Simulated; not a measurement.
# Calculations on YAl$_{7}$

## 1. Relaxation

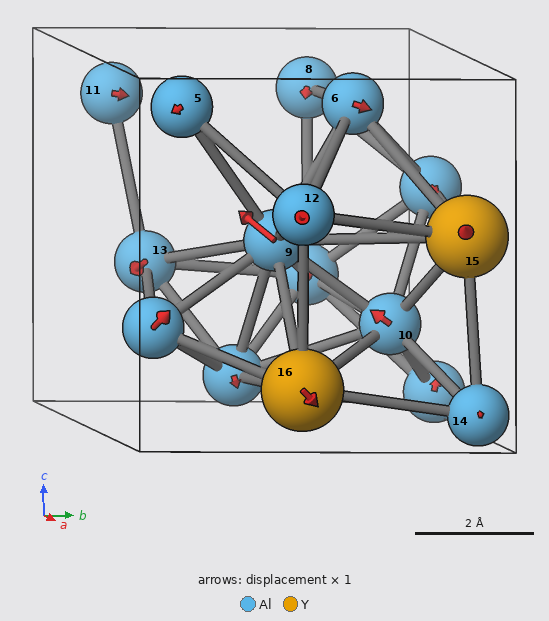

A relaxation of an amorphous cell of composition YAl7 (coarse preliminary run). The starting structure is drawn; red arrows show the displacements (the part carried along by the change of the cell is left out), at their true length.

A ball-and-stick model of the cell of the calculation (origin shifted), seen slightly off an axis.

Case: the quenched liquid.

Computed with an electronic-structure code, DFT PBE, scalar-relativistic, plane waves, PAW.

Input file:
```yaml
crystal:
  lattice:
    - [6.760444, -0.098491, -0.005572]
    - [-0.098491, 6.70851, -0.140852]
    - [-0.005572, -0.140852, 6.408103]
  atoms:
    - { symbol: Al, position: [0.6687258088, 0.1376104789, 0.7296721238] }
    - { symbol: Al, position: [0.9061413517, 0.3328111801, 0.3822763235] }
    - { symbol: Al, position: [0.4685068157, 0.8670150603, 0.4683617285] }
    - { symbol: Al, position: [0.6864027101, 0.6090138403, 0.2261589384] }
    - { symbol: Al, position: [0.9673006157, 0.391727428, 0.9826203566] }
    - { symbol: Al, position: [0.8657226297, 0.8750025946, 0.9789323393] }
    - { symbol: Al, position: [0.6439306428, 0.1537076486, 0.1778950954] }
    - { symbol: Al, position: [0.4769914543, 0.8631281217, 0.9688956274] }
    - { symbol: Al, position: [0.8624258081, 0.6675869717, 0.61156232] }
    - { symbol: Al, position: [0.8840069497, 0.9685998174, 0.3916441231] }
    - { symbol: Al, position: [0.406177256, 0.3640881375, 0.9428701316] }
    - { symbol: Al, position: [0.2207335562, 0.6431026274, 0.7287588065] }
    - { symbol: Al, position: [0.49492639, 0.4282866327, 0.5038642495] }
    - { symbol: Al, position: [0.2171988032, 0.1081541144, 0.1927614078] }
    - { symbol: "Y", position: [0.1617807827, 0.094415828, 0.6640149778] }
    - { symbol: "Y", position: [0.176061534, 0.6528143707, 0.2531219656] }
  symmetry: { detect: false }
basis:
  ecutwfc: 420
kpoints:
  mp_grid: { grid: [2, 2, 2], shift: [0.5, 0.5, 0.5] }
hamiltonian:
  xc: pbe
scf:
  occupations: { method: gaussian, width: 0.1 }
  lower_state_search: "off"
output:
  forces: true
  stress: true
  eigenvalues: true
relax:
  adjacent_minimum: "off"
  f_tol: 0.04
  max_steps: 70
  cell: { stress_tol: 0.3 }
```

Command:
```bash
dft run input.yaml --threads 2 --pin off --max-ram 5120MiB --backend cpu --events-out ev --progress --plain --runs-dir out
```

Describe the change and its energy.

Answer. After 10 accepted moves (12 points after the start) the energy has fallen by 151 meV per atom. Largest force component left free by the constraints: 1.4 eV/Å at the start, 0.0068 eV/Å at the end. Pressure: 5.32 GPa at the start and 0.08 GPa at the end. The line search rejected the trial step at point 8 of the run, counted from 0. The SCF was repeated once at an unchanged geometry on a basis and grid sized afresh for the cell, which shifted the energy by 1.4 meV per atom at most. The largest move relative to the cell is that of Al9, 0.97 Å along [−2 −1 1]. By element the largest moves are Al 0.97 Å, Y 0.46 Å. Cell: a 6.761 → 6.583 Å (−2.6 %), b 6.711 → 7.547 Å (+12.5 %), c 6.410 → 6.024 Å (−6.0 %), α 92.5° → 93.0°, β 90.1° → 89.8°, γ 91.7° → 93.3°. Volume +2.7 %. Among the contacts that change: Al9–Al11 4.266 → 3.039 Å, Al9–Y15 3.463 → 4.571 Å, Al2–Al13 4.082 → 2.991 Å, Al4–Al9 4.148 → 3.067 Å. Among the angles between lasting bonds that change: Al9–Al2–Al14 139.0° → 176.0°, Al4–Al9–Al12 131.6° → 98.6°, Al6–Al9–Al13 116.8° → 149.3°. Cost: 59 s on 2 threads of Arm Neoverse V1, on a shared host, peak memory 0.49 GiB.

Limits of the set-up: the k-point mesh may be coarse for a cell with partly filled bands; the periodic images lie only 6.4 Å apart, so the values are limited by the cell's size.

## 2. Dynamics

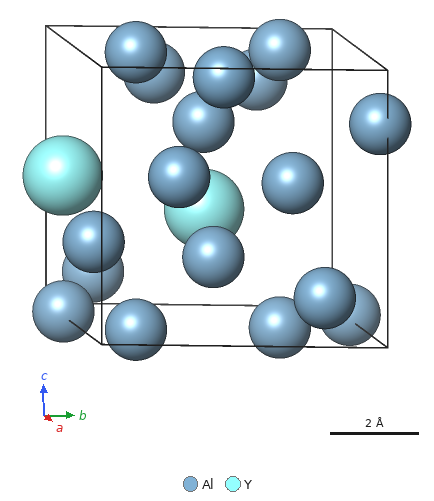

Starting frame of a dynamics run of an amorphous cell of composition YAl7 (16 atoms in the cell). The picture is a spheres-only view of the simulation cell, seen slightly off an axis.

Computed with an electronic-structure code, DFT PBE, scalar-relativistic, plane waves, PAW.

Input file:
```yaml
crystal:
  lattice:
    - [6.760444, -0.098491, -0.005572]
    - [-0.098491, 6.70851, -0.140852]
    - [-0.005572, -0.140852, 6.408103]
  atoms:
    - { symbol: Al, position: [0.8846705735, 0.2934823283, 0.5899848566] }
    - { symbol: Al, position: [0.6943314014, 0.4498169006, 0.2752018103] }
    - { symbol: Al, position: [0.7049017563, 0.0294907625, 0.3261673207] }
    - { symbol: Al, position: [0.9395165627, 0.7915489036, 0.1679252048] }
    - { symbol: Al, position: [0.8848897652, 0.4498050182, 0.9513252438] }
    - { symbol: Al, position: [0.9019360229, 0.9926867269, 0.7920484128] }
    - { symbol: Al, position: [0.6308637469, 0.1916751836, 0.0006490437] }
    - { symbol: Al, position: [0.5438667348, 0.7114255959, 0.0019926089] }
    - { symbol: Al, position: [0.8074319965, 0.7053918623, 0.5615804021] }
    - { symbol: Al, position: [0.0152702029, 0.1614795588, 0.1185537676] }
    - { symbol: Al, position: [0.2237013074, 0.3335176621, 0.8691456768] }
    - { symbol: Al, position: [0.1212373461, 0.7124019483, 0.8325555207] }
    - { symbol: Al, position: [0.5741201486, 0.438676745, 0.7446376407] }
    - { symbol: Al, position: [0.3185620747, 0.9989155535, 0.0176144246] }
    - { symbol: "Y", position: [0.2719097289, 0.0060202214, 0.5004905058] }
    - { symbol: "Y", position: [0.24766408, 0.5043881888, 0.3823556132] }
  symmetry: { detect: false }
basis:
  ecutwfc: 320
  xc_grid: 1
kpoints:
  mp_grid: { grid: [1, 1, 1], shift: [0.25, 0.25, 0.25] }
hamiltonian:
  xc: pbe
scf:
  occupations: { method: fermi_dirac, width: 0.1301 }
  lower_state_search: "off"
  convergence: { dr2_threshold: 1.0e-05 }
output:
  forces: true
  stress: true
md:
  timestep: 3.0
  n_steps: 24
  ensemble: nvt_langevin
  friction: 0.03
  temperature: 1510.0
  initial_velocities: maxwell_boltzmann
  seed: 71608
```

Command:
```bash
dft run input.yaml --threads 2 --pin off --max-ram 5120MiB --backend cpu --events-out ev --progress --plain --runs-dir out
```

> Predict how the run goes.

The mean temperature in the second half is 1991 K (standard deviation 334 K). That is above the set 1510 K, because the structure releases potential energy faster than the thermostat removes it. The potential energy in the second half lies on average 82.7 meV per atom below the first frame. The mean pressure there is 12.3 GPa. In the second half of the run the atoms are, in the root-mean-square, this far from where they began (common drift taken out): Al 0.45 Å, Y 0.29 Å. The run lasts only 72 fs, too short to tell vibration from diffusion.

Along the run:

```tsv
time (fs)	potential energy (meV/atom)	T (K)	p (GPa)
0.0	0.0	1416	14.5
6.0	26.5	1385	14.9
12.0	47.4	1242	15.1
18.0	56.4	1309	15.4
24.0	8.4	2092	15.0
30.0	-31.6	2272	14.3
36.0	-55.9	2175	13.6
42.0	-72.8	1784	12.7
48.0	-93.0	2435	12.7
54.0	-98.0	2419	12.4
60.0	-83.1	1896	12.0
66.0	-80.1	1535	11.6
72.0	-91.9	1678	11.4
```

The paths of the atoms:

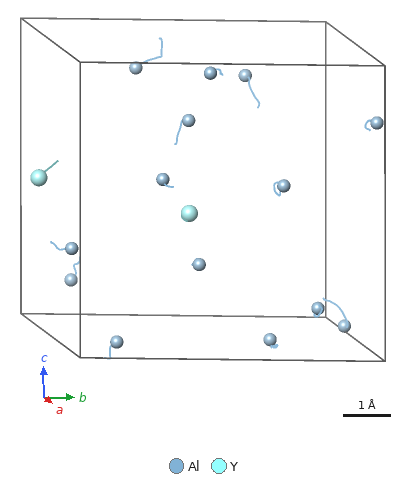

Limits of the set-up: the k-point mesh may be coarse for a cell with partly filled bands; the cutoff lies below the recommended one; the periodic images lie only 6.4 Å apart, so the values are limited by the cell's size.

Cost: 16 s on 2 threads of Arm Neoverse V1, on a shared host, peak memory 0.34 GiB.

## 3. Dynamics

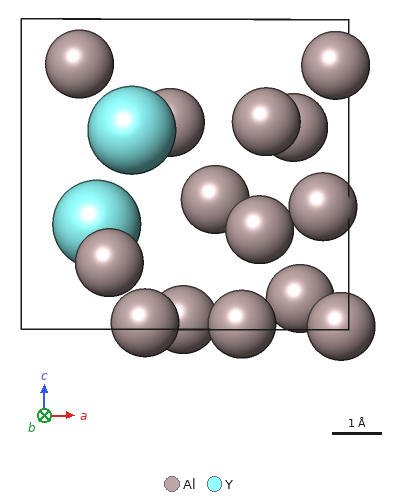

Starting frame of a dynamics run of an amorphous cell of composition YAl$_{7}$ (16 atoms in the cell). It starts from the last geometry of an earlier run, with fresh velocities. The picture is a spheres-only view of the simulation cell, seen along the b axis.

These are results of an electronic-structure code, DFT PBE, scalar-relativistic, plane waves, PAW, not measurements.

Input file:
```yaml
crystal:
  lattice:
    - [6.760444, -0.098491, -0.005572]
    - [-0.098491, 6.70851, -0.140852]
    - [-0.005572, -0.140852, 6.408103]
  atoms:
    - { symbol: Al, position: [0.7440163065, 0.2824350758, 0.6664911005] }
    - { symbol: Al, position: [0.7236533009, 0.3830593595, 0.3183268744] }
    - { symbol: Al, position: [0.5881267694, 0.8188954733, 0.4154172526] }
    - { symbol: Al, position: [0.8477348397, 0.7363471337, 0.0968646712] }
    - { symbol: Al, position: [0.972551879, 0.3952957061, 0.0074849996] }
    - { symbol: Al, position: [0.9559331642, 0.0116026125, 0.8487912134] }
    - { symbol: Al, position: [0.6694403293, 0.1147491077, 0.0135804639] }
    - { symbol: Al, position: [0.490260892, 0.8068467915, 0.0278287242] }
    - { symbol: Al, position: [0.827614026, 0.6391275422, 0.6482223655] }
    - { symbol: Al, position: [0.917060943, 0.0537621021, 0.3928842841] }
    - { symbol: Al, position: [0.3736146389, 0.3340560494, 0.0173019516] }
    - { symbol: Al, position: [0.1737306254, 0.679476188, 0.8509262532] }
    - { symbol: Al, position: [0.4510692793, 0.5037667185, 0.6634125602] }
    - { symbol: Al, position: [0.2646273537, 0.0439070126, 0.2109797943] }
    - { symbol: "Y", position: [0.3333429965, 0.1136603689, 0.6379153761] }
    - { symbol: "Y", position: [0.226166328, 0.6172009664, 0.3348679562] }
  symmetry: { detect: false }
basis:
  ecutwfc: 420
  xc_grid: 1
kpoints:
  mp_grid: { grid: [1, 1, 1], shift: [0.25, 0.25, 0.25] }
hamiltonian:
  xc: pbe
scf:
  occupations: { method: fermi_dirac, width: 0.0939 }
  lower_state_search: "off"
  convergence: { dr2_threshold: 1.0e-05 }
output:
  forces: true
  stress: true
md:
  timestep: 3.0
  n_steps: 250
  ensemble: nvt_langevin
  friction: 0.03
  temperature: 1090.0
  initial_velocities: maxwell_boltzmann
  seed: 71610
```

Run as
```bash
dft run input.yaml --threads 2 --pin off --max-ram 5120MiB --backend cpu --events-out ev --progress --plain --runs-dir out
```

### Predict how the run goes.

The mean temperature in the second half is 1177 K (standard deviation 202 K). The potential energy in the second half lies on average 38.6 meV per atom below the first frame. The mean pressure there is 10.1 GPa. Root-mean-square distances from the starting positions over the second half, with the common drift of all atoms taken out: Al 0.57 Å, Y 0.55 Å. Against the typical shortest distance between atoms in the first frame, about 2.5 Å these are large excursions, but over 750 fs one can't yet tell strong vibration from the start of diffusion.

Along the run (each row but the first and the last is the mean over the interval that it begins):

| time (fs) | potential energy (meV/atom) | T (K) | p (GPa) |
| --- | --- | --- | --- |
| 0.0 | 0.0 | 1022 | 13.2 |
| 123.0 | -42.2 | 1036 | 11.4 |
| 246.0 | -24.9 | 1028 | 11.0 |
| 369.0 | -19.4 | 1117 | 10.4 |
| 492.0 | -36.3 | 1238 | 10.3 |
| 615.0 | -58.8 | 1181 | 9.7 |
| 738.0 | -41.1 | 988 | 10.0 |

The paths of the atoms:

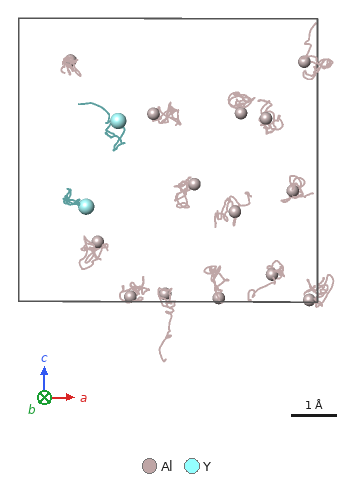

Limits of the set-up: the k-point mesh may be coarse for a cell with partly filled bands; the periodic images lie only 6.4 Å apart, so the values are limited by the cell's size.

Cost: 3.1 min on 2 threads of Arm Neoverse V1 (shared host), peak memory 0.38 GiB.
